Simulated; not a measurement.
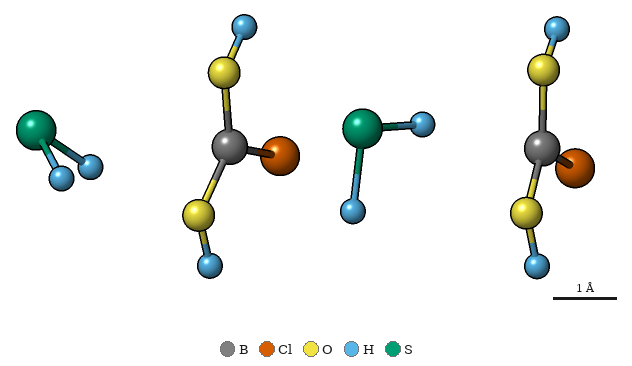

Two geometries of BH4SO2Cl, drawn at one scale. One is the start of a relaxation, the other its converged end. A ball-and-stick model, seen from a free direction.

Method: RKS r2SCAN-D4/def2-SVP. Settings: no spin polarisation; force threshold 0.03 eV/Å; at most 50 steps.

Which geometry has the lower energy?

The left one is the relaxed one. The run was meant to prepare an end point of a later path (reaction) calculation, from a guessed geometry; whether the relaxed structure still is that end point isn't judged here. The largest move after the best rigid fit is that of an H atom, 1.06 Å. Largest moves by element: H 1.06 Å, S 0.44 Å, Cl 0.40 Å, O 0.31 Å, B 0.08 Å. Among the contacts that change: B–Cl 1.848 → 1.803 Å, H–S 1.381 → 1.350 Å, B–O 1.347 → 1.355 Å. The energy falls by 2.98 kcal/mol in 16 geometry steps. The largest force component goes from 0.58 to 0.013 eV/Å. The run took 25 s on 4 threads of Arm Neoverse V2, on a shared host, peak memory 0.17 GiB.

Limits of the set-up: the start holds two separate molecules, 2.6 Å apart at their closest, whose relative position is a soft coordinate.
